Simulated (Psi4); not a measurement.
# Interaction calculation, with input and output: Al₂F₆ (part 1 of 2)

System: Al₂F₆.
Method: r2SCAN-3c/def2-mTZVPP, RKS (Psi4 1.11).

The geometry comes from this level: GFN2-xTB.

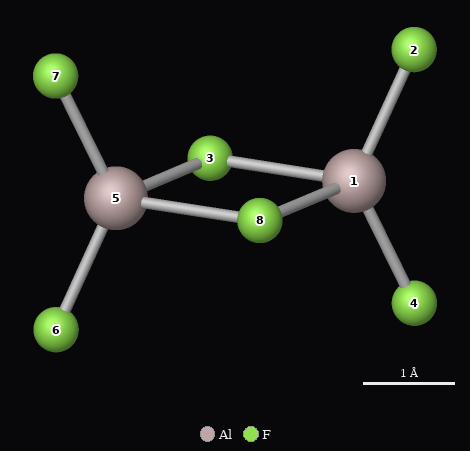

*The input geometry (ball-and-stick view, seen at a tilt; atoms are numbered from 1 in the order of the input). Sticks mark near contacts.*

Bond lengths as drawn: Al–F 1.62 to 1.79 Å.

Input (run.py):
```python
import psi4

psi4.set_memory('1600 MB')
psi4.set_num_threads(1)
psi4.core.set_output_file('al2f6.out', False)

m = psi4.geometry("""
0 1
Al     1.239920    -0.222560    -0.496750
F      2.333700    -0.717670     0.594110
F      0.288200     1.115880     0.223490
F      1.401640     0.056310    -2.086570
--
0 1
Al    -1.240170     0.222580     0.495580
F     -2.332770     0.718220    -0.596300
F     -1.403020    -0.055310     2.085810
F     -0.287510    -1.117460    -0.219360
symmetry c1
no_reorient
no_com
""")

psi4.set_options({
    'reference': 'rks',
})

energy_value = psi4.energy('r2scan-3c', bsse_type='nocp')
print('E =', round(energy_value, 9))
for k, v in sorted(psi4.core.scalar_variables().items()):
    print(f'{k:45s} {v:18.10f}')
```

Command:
```bash
python run.py
```

What the program printed:
```
Psi4 1.11 release

   => Loading Basis Set <=

    Name: DEF2-MTZVPP
    Role: ORBITAL
    Keyword: BASIS

   => R2SCAN3C: Empirical Dispersion <=

        a1 =       0.420000
        a2 =       5.650000
       alp =      16.000000
        s6 =       1.000000
        s8 =       0.000000
        s9 =       2.000000
        ga =       2.000000
        gc =       1.000000
        wf =       6.000000

         ---------------------------------------------------------
                                   SCF
                              RKS Reference
                        1 Threads,   1525 MiB Core
         ---------------------------------------------------------

  ==> Geometry <==

    Molecular point group: c1
    Full point group: C1

    Geometry (in Bohr), charge = 0, multiplicity = 1:

       Center              X                  Y                   Z               Mass
    ------------   -----------------  -----------------  -----------------  -----------------
         AL           2.343109217478    -0.420577446482    -0.938721452821    26.981538530000
         F            4.410053858981    -1.356199748457     1.122705188396    18.998403162730
         F            0.544619069357     2.108707588876     0.422334891779    18.998403162730
         F            2.648715726487     0.106410478124    -3.943045841597    18.998403162730

  Running in c1 symmetry.

  Rotational constants: A =      0.15553  B =      0.07219  C =      0.05822 [cm^-1]
  Rotational constants: A =   4662.68069  B =   2164.24030  C =   1745.49025 [MHz]
  Nuclear repulsion =  156.341554466294383

  Charge       = 0
  Multiplicity = 1
  Electrons    = 40
  Nalpha       = 20
  Nbeta        = 20

  ==> Algorithm <==

  SCF Algorithm Type is DF.
  DIIS enabled.
  MOM disabled.
  Fractional occupation disabled.
  Guess Type is SAD.
  Energy threshold   = 1.00e-06
  Density threshold  = 1.00e-06
  Integral threshold = 1.00e-12

  ==> Primary Basis <==

  Basis Set: DEF2-MTZVPP
    Blend: DEF2-MTZVPP
    Number of shells: 40
    Number of basis functions: 94
    Number of Cartesian functions: 101
    Spherical Harmonics?: true
    Max angular momentum: 2

  ==> DFT Potential <==

   => LibXC <=

    Version 7.1.2

   => Composite Functional: R2SCAN3C <=

    Deriv               =              1
    GGA                 =           TRUE
    Meta                =           TRUE

    Exchange Hybrid     =          FALSE
    MP2 Hybrid          =          FALSE

   => Exchange Functionals <=

    1.0000   XC_MGGA_X_R2SCAN

   => Correlation Functionals <=

    1.0000   XC_MGGA_C_R2SCAN

   => LibXC Density Thresholds  <==

    XC_MGGA_C_R2SCAN:  1.00E-15
    XC_MGGA_X_R2SCAN:  1.00E-11

   => Molecular Quadrature <=

    Radial Scheme          =       TREUTLER
    Pruning Scheme         =           NONE
    Nuclear Scheme         =       TREUTLER

    Blocking Scheme        =         OCTREE
    BS radius alpha        =              1
    Pruning alpha          =              1
    Radial Points          =             75
    Spherical Points       =            302
    Total Points           =          87712
    Total Blocks           =            712
    Max Points             =            256
    Max Functions          =             89
    Weights Tolerance      =       1.00E-15

   => Loading Basis Set <=

    Name: (DEF2-MTZVPP AUX)
    Role: JKFIT
    Keyword: DF_BASIS_SCF

  ==> Integral Setup <==

  DFHelper Memory: AOs need 0.026 GiB; user supplied 0.659 GiB.
  SCF_SUBTYPE=INCORE selected. In-core MEM_DF algorithm will be used.
  Using in-core AOs.

  ==> MemDFJK: Density-Fitted J/K Matrices <==

    J tasked:                   Yes
    K tasked:                    No
    wK tasked:                   No
    Memory [MiB]:               675
    Algorithm:                 Core
    Schwarz Cutoff:           1E-12
    Mask sparsity (%):       2.6483
    Fitting Condition:        1E-10

   => Auxiliary Basis Set <=

  Basis Set: (DEF2-MTZVPP AUX)
    Blend: DEF2-UNIVERSAL-JKFIT
    Number of shells: 113
    Number of basis functions: 359
    Number of Cartesian functions: 434
    Spherical Harmonics?: true
    Max angular momentum: 4

  Cached 100.0% of DFT collocation blocks in 0.458 [GiB].

  Minimum eigenvalue in the overlap matrix is 3.0440437083E-03.
  Reciprocal condition number of the overlap matrix is 7.2428420845E-04.
    Using symmetric orthogonalization.

  ==> Pre-Iterations <==

  SCF Guess: Superposition of Atomic Densities via on-the-fly atomic UHF (no occupation information).

   -------------------------
    Irrep   Nso     Nmo
   -------------------------
     A         94      94
   -------------------------
    Total      94      94
   -------------------------

  ==> Iterations <==

                           Total Energy        Delta E     RMS |[F,P]|

   @DF-RKS iter SAD:  -541.33201909397872   -5.41332e+02   0.00000e+00
   @DF-RKS iter   1:  -541.91931415850524   -5.87295e-01   9.26437e-03 DIIS/ADIIS
   @DF-RKS iter   2:  -541.20148959216090    7.17825e-01   1.84628e-02 DIIS/ADIIS
   @DF-RKS iter   3:  -542.14372079347743   -9.42231e-01   1.39594e-03 DIIS/ADIIS
   @DF-RKS iter   4:  -542.14625455041164   -2.53376e-03   1.01073e-03 DIIS/ADIIS
   @DF-RKS iter   5:  -542.14884436350394   -2.58981e-03   1.80575e-04 DIIS/ADIIS
   @DF-RKS iter   6:  -542.14891914490136   -7.47814e-05   4.44958e-05 DIIS
   @DF-RKS iter   7:  -542.14892482872301   -5.68382e-06   1.68006e-06 DIIS
   @DF-RKS iter   8:  -542.14892483893470   -1.02117e-08   4.39040e-07 DIIS
  Energy and wave function converged.

  ==> Post-Iterations <==

   Electrons on quadrature grid:
      Ntotal   =   39.9999865777 ; deviation = -1.342e-05

    Orbital Energies [Eh]
    ---------------------

    Doubly Occupied:

       1A    -55.859581     2A    -24.486566     3A    -24.486375
       4A    -24.440545     5A     -4.152565     6A     -2.695195
       7A     -2.688023     8A     -2.687038     9A     -1.146620
      10A     -1.139473    11A     -1.078561    12A     -0.470125
      13A     -0.436808    14A     -0.413521    15A     -0.411156
      16A     -0.398958    17A     -0.394573    18A     -0.379783
      19A     -0.344255    20A     -0.335552

    Virtual:

      21A     -0.122431    22A      0.021272    23A      0.050836
      24A      0.072503    25A      0.163750    26A      0.238029
      27A      0.256910    28A      0.301900    29A      0.408458
      30A      0.417270    31A      0.510139    32A      0.523296
      33A      0.532679    34A      0.581680    35A      0.619103
      36A      0.626415    37A      0.632810    38A      0.650818
      39A      0.667799    40A      0.685370    41A      0.708090
      42A      0.725766    43A      0.761333    44A      0.780370
      45A      0.800883    46A      0.809433    47A      0.824537
      48A      0.836754    49A      0.858168    50A      0.873325
      51A      0.963291    52A      1.072404    53A      1.086157
      54A      1.155203    55A      1.158901    56A      1.271102
      57A      1.308644    58A      1.448638    59A      1.533144
      60A      1.648962    61A      2.034540    62A      2.244980
      63A      2.320899    64A      3.154523    65A      3.170963
      66A      3.193033    67A      3.226035    68A      3.232324
      69A      3.249883    70A      3.255062    71A      3.285371
      72A      3.289421    73A      3.317541    74A      3.319615
      75A      3.329657    76A      3.336886    77A      3.354371
      78A      3.360036    79A      3.398172    80A      3.415243
      81A      3.427815    82A      3.434904    83A      3.472407
      84A      3.500380    85A      3.618193    86A      3.622944
      87A      3.657818    88A      3.982718    89A      4.064220
      90A      4.127016    91A      6.908920    92A     56.803725
      93A     56.883644    94A     56.927199

    Final Occupation by Irrep:
              A
    DOCC [    20 ]
    NA   [    20 ]
    NB   [    20 ]

  @DF-RKS Final Energy:  -542.14892483893470

   => Energetics <=

    Nuclear Repulsion Energy =            156.3415544662943830
    One-Electron Energy =               -1067.9360051272851706
    Two-Electron Energy =                 419.5387201116180904
    DFT Exchange-Correlation Energy =     -50.0940472007437378
    Empirical Dispersion Energy =           0.0008529111817121
    VV10 Nonlocal Energy =                  0.0000000000000000
    Total Energy =                       -542.1489248389347040

Computation Completed

Properties will be evaluated at   0.000000,   0.000000,   0.000000 [a0]

Properties computed using the SCF density matrix

 Multipole Moments:

 ------------------------------------------------------------------------------------
     Multipole            Electronic (a.u.)      Nuclear  (a.u.)        Total (a.u.)
 ------------------------------------------------------------------------------------

 L = 1.  Multiply by 2.5417464519 to convert [e a0] to [Debye]
 Dipole X            :        -99.1227718           98.8909177           -0.2318540
 Dipole Y            :         -3.4350730            2.2627581           -1.1723149
 Dipole Z            :         33.5245523          -33.7854307           -0.2608785
 Magnitude           :                                                    1.2231664

 ------------------------------------------------------------------------------------

	total time  =          5 seconds =       0.08 minutes

    Psi4 run time: 0:00:05.16

    -----------------------------------------------------------------------
                               Psi4 1.11 release

    h
    h
    h

    -----------------------------------------------------------------------

    Memory:     1.5 GiB
    Threads:    1
                ecpint, einsums, f̶o̶r̶t̶e̶, gauxc, gcp, g̶d̶m̶a̶, geometric, g̶p̶u̶_̶d̶f̶c̶c̶,
                i̶n̶t̶e̶g̶r̶a̶t̶o̶r̶x̶x̶, i̶p̶i̶, libefp, m̶d̶i̶, m̶p̶2̶d̶, m̶r̶c̶c̶, ooo,
                o̶p̶e̶n̶f̶e̶r̶m̶i̶o̶n̶p̶s̶i̶4̶, pcmsolver, p̶s̶i̶4̶f̶o̶c̶k̶c̶i̶, p̶s̶i̶x̶a̶s̶,
                p̶y̶e̶i̶n̶s̶u̶m̶s̶, r̶e̶s̶p̶, s̶i̶m̶i̶n̶t̶, s̶n̶s̶m̶p̶2̶,
                v̶2̶r̶d̶m̶_̶c̶a̶s̶s̶c̶f̶

  ==> Geometry <==

    Molecular point group: c1
    Full point group: C1

    Geometry (in Bohr), charge = 0, multiplicity = 1:

       Center              X                  Y                   Z               Mass
    ------------   -----------------  -----------------  -----------------  -----------------
         AL          -2.343581649009     0.420615241004     0.936510473254    26.981538530000
         F           -4.408296413684     1.357239097826    -1.126843688610    18.998403162730
         F           -2.651323548540    -0.104520751999     3.941609649741    18.998403162730
         F           -0.543315158330    -2.111693356154    -0.414530322880    18.998403162730

  Running in c1 symmetry.

  Rotational constants: A =      0.15546  B =      0.07220  C =      0.05823 [cm^-1]
  Rotational constants: A =   4660.52998  B =   2164.44337  C =   1745.61586 [MHz]
  Nuclear repulsion =  156.339044324003510

  Charge       = 0
  Multiplicity = 1
  Electrons    = 40
  Nalpha       = 20
  Nbeta        = 20

   => Molecular Quadrature <=

    Radial Scheme          =       TREUTLER
    Pruning Scheme         =           NONE
    Nuclear Scheme         =       TREUTLER

    Blocking Scheme        =         OCTREE
    BS radius alpha        =              1
    Pruning alpha          =              1
    Radial Points          =             75
    Spherical Points       =            302
    Total Points           =          87715
    Total Blocks           =            715
    Max Points             =            256
    Max Functions          =             89
    Weights Tolerance      =       1.00E-15

  ==> Integral Setup <==

  DFHelper Memory: AOs need 0.026 GiB; user supplied 0.660 GiB.
  SCF_SUBTYPE=INCORE selected. In-core MEM_DF algorithm will be used.
  Using in-core AOs.

   => Auxiliary Basis Set <=

  Basis Set: (DEF2-MTZVPP AUX)
    Blend: DEF2-UNIVERSAL-JKFIT
    Number of shells: 113
    Number of basis functions: 359
    Number of Cartesian functions: 434
    Spherical Harmonics?: true
    Max angular momentum: 4

  Cached 100.0% of DFT collocation blocks in 0.458 [GiB].

  Minimum eigenvalue in the overlap matrix is 3.0464559087E-03.
  Reciprocal condition number of the overlap matrix is 7.2487434483E-04.
    Using symmetric orthogonalization.

  ==> Iterations <==

                           Total Energy        Delta E     RMS |[F,P]|
```

Run time: the Psi4 run behind this (8 atoms in its input) took 36 s of wall time on one thread of Intel Xeon at 2.6 GHz (Ice Lake). The host was shared with other jobs, which can slow a run.
